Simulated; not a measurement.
# Transmission: linear S chain; two S replaced by Si, 2 periods apart

The transmission of a linear S chain; two S replaced by Si, 2 periods apart, at zero bias (LDA). The grey steps count the channels that the perfect lead has open at each energy, the most that could pass. Both spins are treated alike.

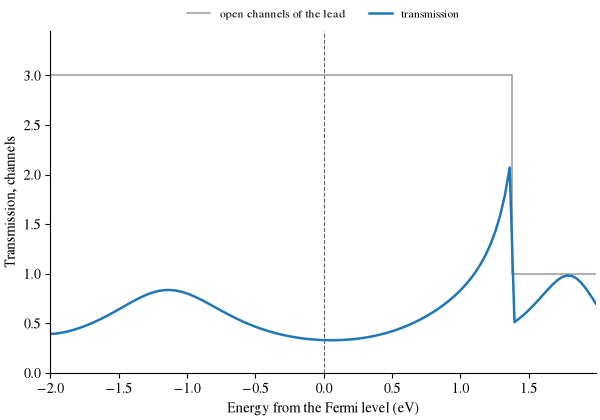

At the Fermi level the lead offers three channels for each spin, of which 0.330 gets through. That makes a conductance of 0.330 G₀ (G₀ = 2e²/h). Within this window the smallest share passes near 0.1 eV: 0.33 of three channels. The leads are straight, evenly spaced chains, which a free chain of such atoms needn't be.

Unless a measurement is named, the values are calculated.

Cost of the run (SCF, transmission and DOS, LDA, SiS7, 16 atoms, k-mesh 1×1×4, cutoff 420 eV): 25 s of wall time on 4 threads of Intel Xeon Platinum 8375C at 2.90GHz (Ice Lake), shared host.
